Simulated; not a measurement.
# 1T-MgCl₂ 3 layers: how its atoms lie

1T-MgCl₂ 3 layers; a = 3.624 Å in the plane. This is the relaxed structure, by PBE with D3(BJ) dispersion.

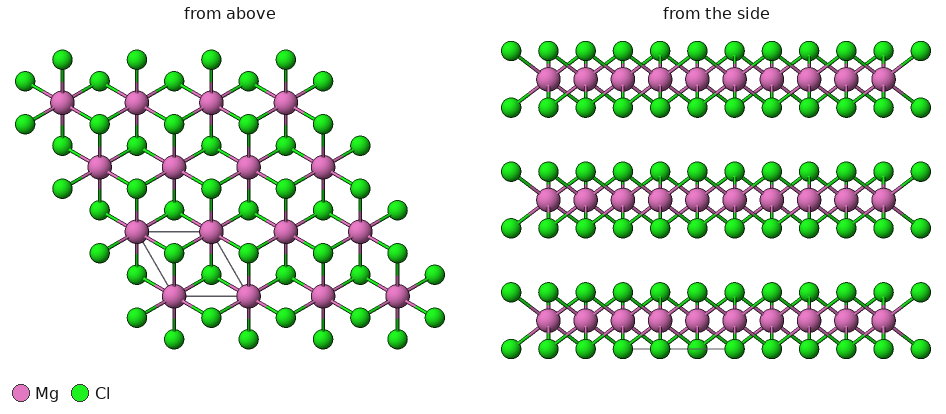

Three layers lie on one another. The gap between them, from the highest nuclei of one to the lowest of the next, measures 3.11 Å, and no bonds cross it. The closest atoms on its two sides are 3.75 Å apart. Each Mg has six Cl neighbours, 2.50–2.51 Å away, at the corners of an octahedron. Seen from above, the upper and lower neighbours of Mg show at different places, turned by about 60°, which tells the octahedron from a prism.

Measured cost: 4.3 min on 4 threads of Intel Xeon at 2.50GHz (Skylake/Cascade Lake), shared host (cell relaxation, PBE-D3(BJ), MgCl2, 9 atoms, k-mesh 12×12×1, cutoff 420 eV).
